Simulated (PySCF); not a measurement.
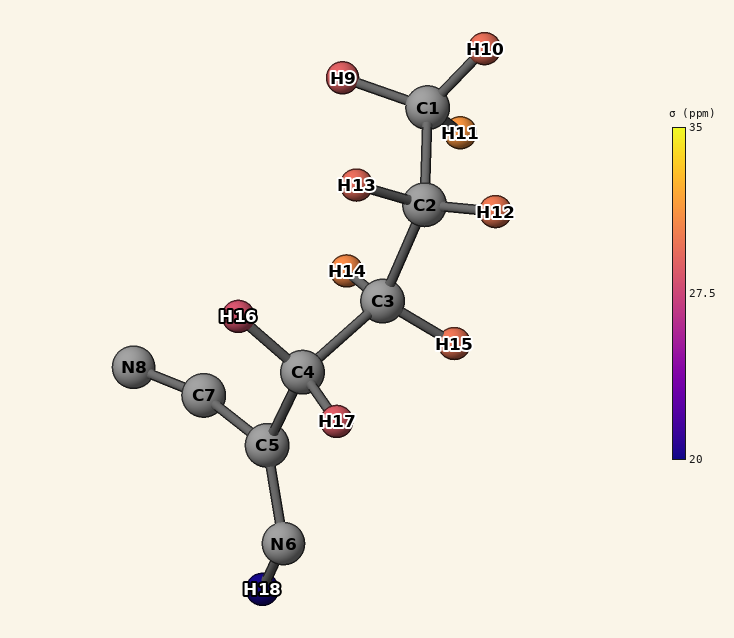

Atoms are coloured by their isotropic NMR shieldings (H only, the others grey). Geometry: a frame of a GFN2-xTB molecular-dynamics simulation, not a minimum. Method: GIAO PBE0/pcSseg-1 NMR shielding, non-relativistic, gas phase (PySCF 2.14.0).

### Which H atom is the most shielded (lowest chemical shift)?

H11 (31.27 ppm).

### Which H atom is the least shielded (highest chemical shift)?

H18 (20.23 ppm).

### How wide is the range of H shifts?

11.04 ppm.

Give the isotropic NMR shieldings of the H atoms atom by atom.

```csv
atom,σ (ppm)
H9,28.90
H10,29.60
H11,31.27
H12,29.97
H13,29.38
H14,30.73
H15,29.82
H16,28.16
H17,28.62
H18,20.23
```

Cost: the PBE0/pcSseg-1 NMR shielding run behind this (18 atoms in its input) needed 22 s of wall time on one thread of Intel Xeon Platinum 8488C, with a peak memory of 0.89 GiB. The host was shared with other jobs, which can slow a run.
